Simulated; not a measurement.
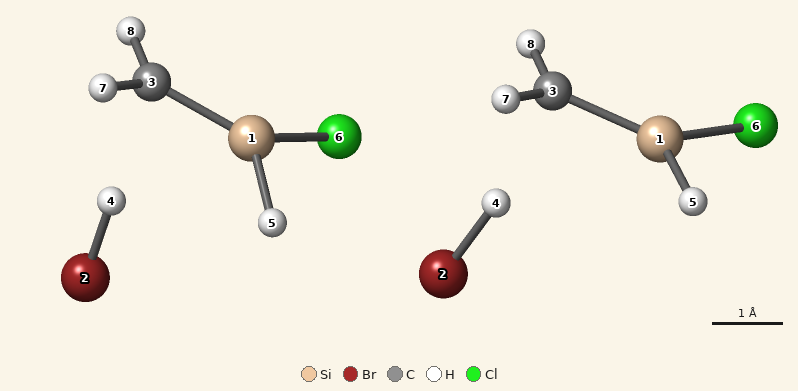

Two geometries of CH₄BrClSi (started from a transition state, displaced along its imaginary mode), drawn at one scale. One is the start of a relaxation, the other its converged end. Style: ball-and-stick. Shown at a tilt.

Computed with RKS PBE0-D4/def2-TZVP. (force threshold 0.005 eV/Å; at most 200 steps)

Q: Which one is relaxed?

A: The right one is the relaxed one. Br2 moves most after the best rigid fit: 0.61 Å. By element the largest moves are Br 0.61 Å, H 0.49 Å, Cl 0.33 Å, C 0.14 Å, Si 0.14 Å. Among the contacts that change: Si1–Br2 3.511 → 4.088 Å, Br2–H4 1.324 → 1.461 Å, Si1–C3 1.650 → 1.695 Å, Si1–H5 1.514 → 1.471 Å. Bond angles that change, for instance: H5–Si1–Cl6 109.0° → 111.3°, Si1–C3–H7 121.5° → 119.3°, H7–C3–H8 114.7° → 116.7°. After 13 geometry steps the energy has fallen by 43.1 kJ/mol. Largest force component: 3.1 eV/Å at the start, 0.0039 eV/Å at the end.

Run time: a run of the PBE0-D4/def2-TZVP calculation behind this (8 atoms in its input) took 38 s of wall time on 4 threads of Intel Xeon Platinum 8488C. The host was shared, so the time is rough. The program was a development build.
